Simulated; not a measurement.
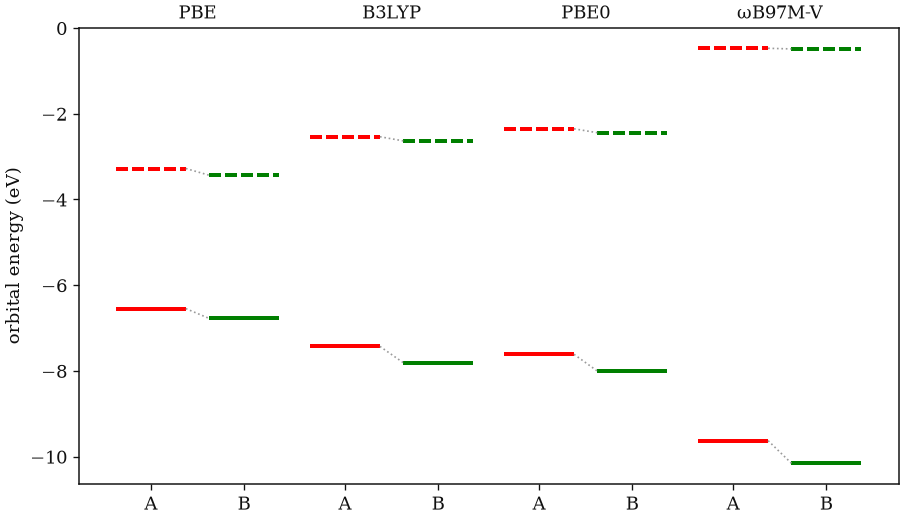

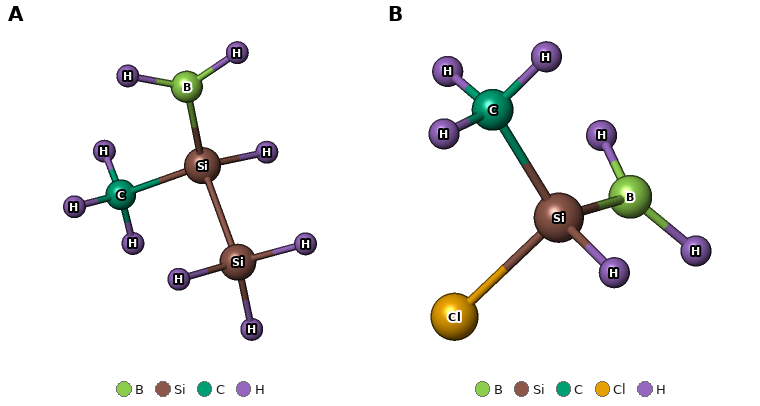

One change: A, CH₉BSi₂ (SMILES B[Si@H](C)[SiH3]), becomes B, CH₆BClSi (SMILES B[Si@@H](C)Cl). SiH₃ on Si is replaced by Cl. HOMO (solid) and LUMO (dashed) computed in def2-TZVPP at PBE0-D4/def2-TZVP geometries, both minima by their frequencies, gas phase.

> What does the change do to HOMO and LUMO?

PBE: the HOMO falls by 0.23 eV, the LUMO falls by 0.16 eV, and the separation goes from 3.27 to 3.34 eV. B3LYP: the HOMO falls by 0.38 eV, the LUMO falls by 0.10 eV, and the separation goes from 4.89 to 5.17 eV. PBE0: the HOMO falls by 0.39 eV, the LUMO falls by 0.09 eV, and the separation goes from 5.26 to 5.56 eV. ωB97M-V: the HOMO falls by 0.53 eV, the LUMO hardly moves, and the separation goes from 9.15 to 9.67 eV.

> Do the functionals agree on the effect?

They agree on the direction for both levels; the HOMO shift lies between −0.53 and −0.23 eV and the LUMO shift between −0.16 and −0.01 eV, while the separations themselves differ by up to 6.3 eV between functionals.
